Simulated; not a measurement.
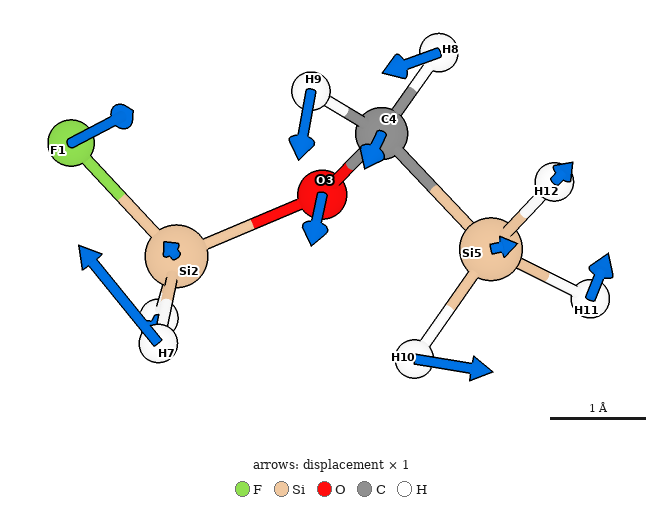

This is a relaxation of CH$_{7}$FOSi$_{2}$. The starting structure is drawn; blue arrows show the displacements, at their true length. The two geometries are superimposed by the best rigid fit.

Style: ball-and-stick. Shown from a free direction.

The start comes from PBE-D4/def2-SVP.

Level of theory: RKS PBE0-D4/def2-TZVP.

Input
```yaml
crystal:
  periodic: [false, false, false]
  atoms:
    - {symbol: F, position_ang: [-2.620932, -0.110519, 1.551122]}
    - {symbol: Si, position_ang: [-1.144058, 0.598812, 1.571315]}
    - {symbol: O, position_ang: [0.006700, -0.464609, 1.005905]}
    - {symbol: C, position_ang: [0.069641, -0.942312, -0.344271]}
    - {symbol: Si, position_ang: [1.330954, 0.074255, -1.365926]}
    - {symbol: H, position_ang: [-0.758251, 0.894447, 2.982212]}
    - {symbol: H, position_ang: [-1.258718, 1.810069, 0.692355]}
    - {symbol: H, position_ang: [0.391716, -2.006567, -0.317913]}
    - {symbol: H, position_ang: [-0.929085, -0.939147, -0.840198]}
    - {symbol: H, position_ang: [0.902228, 1.515182, -1.407112]}
    - {symbol: H, position_ang: [2.686073, -0.016636, -0.724126]}
    - {symbol: H, position_ang: [1.400732, -0.467975, -2.769264]}
basis:
  gaussian: {orbitals: def2-TZVP}
hamiltonian: {xc: pbe0, dispersion: d4}
relax: {f_tol: 0.005, max_steps: 150}
```

Command:
```bash
dft run in.yaml --threads 4 --pin off --events-out ev --progress --plain --max-ram 10444MiB
```

What did the optimiser do to the structure, and how much energy did it gain?

H7 moves most after the best rigid fit: 1.35 Å. Largest moves by element: H 1.35 Å, F 1.28 Å, O 0.68 Å, C 0.52 Å, Si 0.30 Å. Some distances before and after: F1–Si2 1.639 → 1.597 Å, Si2–O3 1.666 → 1.626 Å, C4–Si5 1.915 → 1.891 Å, Si5–H10 1.504 → 1.485 Å. Bond angles that change, for instance: O3–C4–H8 108.0° → 110.1°. Among other motions, groups turn about O3–C4 by about 65°. The energy falls by 2.49 kcal/mol in 30 accepted moves (32 points after the start). Largest force component: 1.2 eV/Å at the start, 0.0016 eV/Å at the end. The line search rejected the trial steps at points 11, 18 of the run, counted from 0. The run took 2.1 min on 4 threads of Arm Neoverse V1 (shared host).
